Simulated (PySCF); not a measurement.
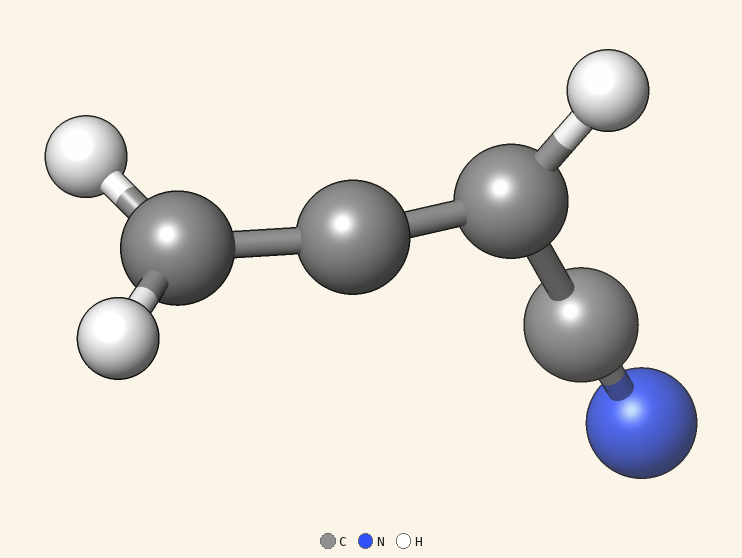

Ball-and-stick drawing of a structure. Every bond is drawn as one stick, whatever its order.

Geometry: a frame of a GFN2-xTB molecular-dynamics simulation, not a minimum.

Question: Count the atoms of each element.

Answer: C4H3N, 8 atoms: 4 carbon, 3 hydrogen and 1 nitrogen.

Question: Name some functional groups or characteristic bonds that it holds.

Answer: Among them: nitrile.

Question: Write the SMILES.

Answer: C=C=CC#N

The PBE0/pcSseg-1 NMR shielding run behind this (8 atoms in its input) took 19 s of wall time on one thread (processor not recorded).
